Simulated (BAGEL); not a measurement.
# HF/6-31G(d) (density fitting with qzvpp-jkfit, spherical functions) run of C2H6NP (SMILES NP1CC1)

Aim: the energy change on altering one bond length of C2H6NP at HF/6-31G* (density fitting with qzvpp-jkfit, spherical functions), from 2 runs. 

The calculation is run with BAGEL 1.2.2.

## (1) Starting point

C2H6NP has 10 atoms, charge 0, and is taken as a singlet. As SMILES, `NP1CC1`. The shape is that of a GFN2-xTB optimisation. This is one conformer, not always the lowest.

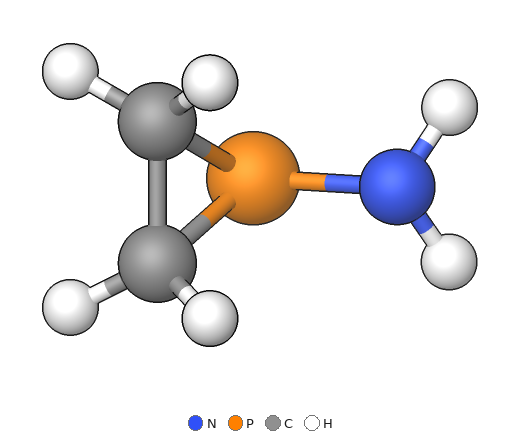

The structure, seen from a chosen angle (nitrogen blue, phosphorus orange, carbon grey, hydrogen white).

## (2) The energy at HF/6-31G(d) (density fitting with qzvpp-jkfit, spherical functions)

Input file input.json:

```json
{ "bagel" : [

{
  "title" : "molecule",
  "basis" : "6-31gs.json",
  "df_basis" : "qzvpp-jkfit",
  "angstrom" : true,
  "geometry" : [
    { "atom" : "N", "xyz" : [      -0.875110,       0.703080,      -1.211140 ] },
    { "atom" : "P", "xyz" : [      -0.970970,      -0.546450,      -0.016730 ] },
    { "atom" : "C", "xyz" : [       0.841090,      -0.828240,       0.170720 ] },
    { "atom" : "C", "xyz" : [       0.269910,       0.154540,       1.152500 ] },
    { "atom" : "H", "xyz" : [      -1.618820,       1.382570,      -1.080780 ] },
    { "atom" : "H", "xyz" : [      -0.982890,       0.317580,      -2.144600 ] },
    { "atom" : "H", "xyz" : [       1.154130,      -1.790170,       0.553000 ] },
    { "atom" : "H", "xyz" : [       1.464080,      -0.436450,      -0.620800 ] },
    { "atom" : "H", "xyz" : [       0.513980,       1.197900,       1.011080 ] },
    { "atom" : "H", "xyz" : [       0.204590,      -0.154350,       2.186740 ] }
  ]
},

{
  "title" : "hf"
},

{
  "title" : "print",
  "file" : "orbitals.molden",
  "orbitals" : true
}

]}
```

The basis set 6-31G* is read from a file made from the Basis Set Exchange's data (not shown).

Launch:

```sh
$ BAGEL_NUM_THREADS=1 BAGEL input.json > input.out
```

Standard output:

```text
* using 1 threads per process

  ===============================================================
  ===============================================================

  *** Geometry ***

  { "atom" : "N", "xyz" : [     -1.653718,      1.328629,     -2.288723 ] },
  { "atom" : "P", "xyz" : [     -1.834867,     -1.032641,     -0.031615 ] },
  { "atom" : "C", "xyz" : [      1.589430,     -1.565147,      0.322614 ] },
  { "atom" : "C", "xyz" : [      0.510056,      0.292038,      2.177909 ] },
  { "atom" : "H", "xyz" : [     -3.059126,      2.612679,     -2.042378 ] },
  { "atom" : "H", "xyz" : [     -1.857393,      0.600139,     -4.052707 ] },
  { "atom" : "H", "xyz" : [      2.180990,     -3.382931,      1.045019 ] },
  { "atom" : "H", "xyz" : [      2.766710,     -0.824771,     -1.173142 ] },
  { "atom" : "H", "xyz" : [      0.971281,      2.263703,      1.910664 ] },
  { "atom" : "H", "xyz" : [      0.386619,     -0.291679,      4.132340 ] },

  Number of auxiliary basis functions:      463

  Since a DF basis is specified, we compute 2- and 3-index integrals:
    o Being stored without compression. Storage requirement is 0.019 GB

  Number of basis functions:       72
  Number of electrons      :       40

    * METHOD: MOLECULE                             0.18

  *** RHF ***

  === Nuclear Repulsion ===
   168.7142789945

      * DIIS with orbital gradients will be used.

  === RHF iteration (6-31gs.json) ===
      0       -474.18350232          0.02015079           0.04
      1       -474.31285427          0.01090779           0.04
      2       -474.35852273          0.00177691           0.04
      3       -474.36035585          0.00028063           0.05
      4       -474.36040729          0.00010954           0.04
      5       -474.36041793          0.00002821           0.04
      6       -474.36041908          0.00000989           0.04
      7       -474.36041920          0.00000300           0.04
      8       -474.36041921          0.00000074           0.04
      9       -474.36041922          0.00000024           0.04
     10       -474.36041922          0.00000008           0.04
     11       -474.36041922          0.00000003           0.04
     12       -474.36041922          0.00000001           0.04
     13       -474.36041922          0.00000000           0.04
    * SCF iteration converged.

    * Permanent dipole moment:
           (    0.089542,    -0.168243,     0.229276) a.u.

    * METHOD: HF                                   0.67

    * METHOD: PRINT                                0.01

  ===============================================================
```

It took 1.1 s on 1 thread of Arm Neoverse V2, shared host; peak memory 0.097 GiB.

## (3) The distorted shape, same level

Input file input.json:

```json
{ "bagel": [

{
  "title": "molecule",
  "basis": "6-31gs.json",
  "df_basis": "qzvpp-jkfit",
  "angstrom": true,
  "geometry": [
    { "atom": "N", "xyz": [      -1.070372,      -0.131633,      -1.098001 ] },
    { "atom": "P", "xyz": [      -1.166232,      -1.381163,       0.096409 ] },
    { "atom": "C", "xyz": [       0.645828,      -1.662953,       0.283859 ] },
    { "atom": "C", "xyz": [       0.074648,      -0.680173,       1.265639 ] },
    { "atom": "H", "xyz": [      -1.814082,       0.547857,      -0.967641 ] },
    { "atom": "H", "xyz": [      -1.178152,      -0.517133,      -2.031461 ] },
    { "atom": "H", "xyz": [       0.958868,      -2.624883,       0.666139 ] },
    { "atom": "H", "xyz": [       1.268818,      -1.271163,      -0.507661 ] },
    { "atom": "H", "xyz": [       0.513980,       1.197900,       1.011080 ] },
    { "atom": "H", "xyz": [       0.009328,      -0.989063,       2.299879 ] }
  ]
},

{ "title": "hf" },

{ "title": "print", "file": "orbitals.molden", "orbitals": true }

]}
```

The basis set 6-31G* is read from a file made from the Basis Set Exchange's data (not shown).

Launch:

```sh
$ BAGEL_NUM_THREADS=1 BAGEL input.json > input.out
```

Standard output:

```text
* using 1 threads per process

  ===============================================================
  ===============================================================

  *** Geometry ***

  { "atom" : "N", "xyz" : [     -2.022710,     -0.248750,     -2.074921 ] },
  { "atom" : "P", "xyz" : [     -2.203859,     -2.610020,      0.182187 ] },
  { "atom" : "C", "xyz" : [      1.220438,     -3.142526,      0.536416 ] },
  { "atom" : "C", "xyz" : [      0.141064,     -1.285341,      2.391711 ] },
  { "atom" : "H", "xyz" : [     -3.428118,      1.035300,     -1.828576 ] },
  { "atom" : "H", "xyz" : [     -2.226385,     -0.977240,     -3.838905 ] },
  { "atom" : "H", "xyz" : [      1.811998,     -4.960310,      1.258820 ] },
  { "atom" : "H", "xyz" : [      2.397719,     -2.402150,     -0.959340 ] },
  { "atom" : "H", "xyz" : [      0.971281,      2.263703,      1.910664 ] },
  { "atom" : "H", "xyz" : [      0.017627,     -1.869058,      4.346141 ] },

  Number of auxiliary basis functions:      463

  Since a DF basis is specified, we compute 2- and 3-index integrals:
    o Being stored without compression. Storage requirement is 0.019 GB

  Number of basis functions:       72
  Number of electrons      :       40

    * METHOD: MOLECULE                             0.18

  *** RHF ***

  === Nuclear Repulsion ===
   166.0530790174

      * DIIS with orbital gradients will be used.

  === RHF iteration (6-31gs.json) ===
      0       -474.02155407          0.02027586           0.04
      1       -474.15517046          0.01156797           0.04
      2       -474.20744223          0.00191533           0.04
      3       -474.20991647          0.00041848           0.04
      4       -474.21004105          0.00018948           0.04
      5       -474.21007249          0.00005139           0.04
      6       -474.21007565          0.00002315           0.04
      7       -474.21007619          0.00000720           0.04
      8       -474.21007626          0.00000223           0.04
      9       -474.21007627          0.00000094           0.04
     10       -474.21007627          0.00000035           0.04
     11       -474.21007627          0.00000016           0.04
     12       -474.21007627          0.00000006           0.04
     13       -474.21007627          0.00000002           0.04
     14       -474.21007627          0.00000001           0.04
    * SCF iteration converged.

    * Permanent dipole moment:
           (    0.227346,     0.276557,     0.352510) a.u.

    * METHOD: HF                                   0.73

    * METHOD: PRINT                                0.01

  ===============================================================
```

It took 1.2 s on 1 thread of Arm Neoverse V2, shared host; peak memory 0.098 GiB.

## (4) Results

Level: HF/6-31G* (density fitting with qzvpp-jkfit, spherical functions).

| quantity | value |
| --- | --- |
| first shape: total energy | -474.36042 Eh |
| first shape: dipole moment | 0.76 D |
| first shape: HOMO energy | -8.97 eV |
| first shape: LUMO energy | 4.65 eV |
| first shape: HOMO–LUMO gap | 13.62 eV |
| distorted shape: total energy | -474.21008 Eh |
| distorted shape: dipole moment | 1.28 D |
| distorted shape: HOMO energy | -9.20 eV |
| distorted shape: LUMO energy | 2.14 eV |
| distorted shape: HOMO–LUMO gap | 11.34 eV |
| energy change with the C4–H9 bond stretched from 1.081 to 1.946 Å | 4.091 eV |

**Reading.** With the C4–H9 bond stretched from 1.081 to 1.946 Å the energy rises by 4.09 eV (395 kJ/mol). The first shape isn't relaxed at this level, so the change isn't measured from a minimum. A restricted reference can't describe the breaking bond well at this length.
